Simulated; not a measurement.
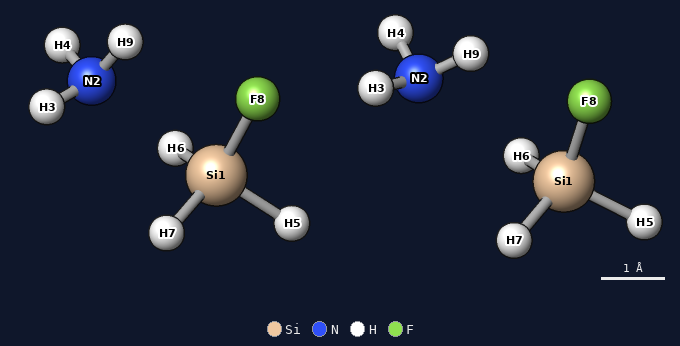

Two geometries of SiNH$_{6}$F, drawn at one scale. One is the start of a relaxation, the other its converged end. A ball-and-stick model, seen from a free direction.

These are results of RKS PBE0-D4/def2-SVP, not measurements. Set-up: no spin polarisation; force threshold 0.03 eV/Å; at most 50 steps.

Question: Which one is relaxed?

Answer: The left one is the relaxed one. The run was meant to prepare an end point of a later path (reaction) calculation, from a guessed geometry; whether the relaxed structure still is that end point isn't judged here. The largest move after the best rigid fit is that of H3, 0.39 Å. By element the largest moves are H 0.39 Å, N 0.21 Å, Si 0.16 Å, F 0.14 Å. Some distances before and after: Si1–N2 3.016 → 2.664 Å, Si1–F8 1.615 → 1.637 Å, N2–H9 1.037 → 1.019 Å. Bond angles that change, for instance: H5–Si1–F8 105.0° → 101.9°, H7–Si1–F8 110.4° → 113.5°, H5–Si1–H7 108.6° → 105.8°. The energy falls by 0.056 eV in 8 geometry steps. The largest force component goes from 0.58 to 0.0089 eV/Å.

Cost: the PBE0-D4/def2-SVP relaxation behind this (9 atoms in its input) took 21 s (wall time) on one thread of Arm Neoverse V2, with a peak memory of 0.14 GiB. The host was shared, so the time is rough. The program was a development build.
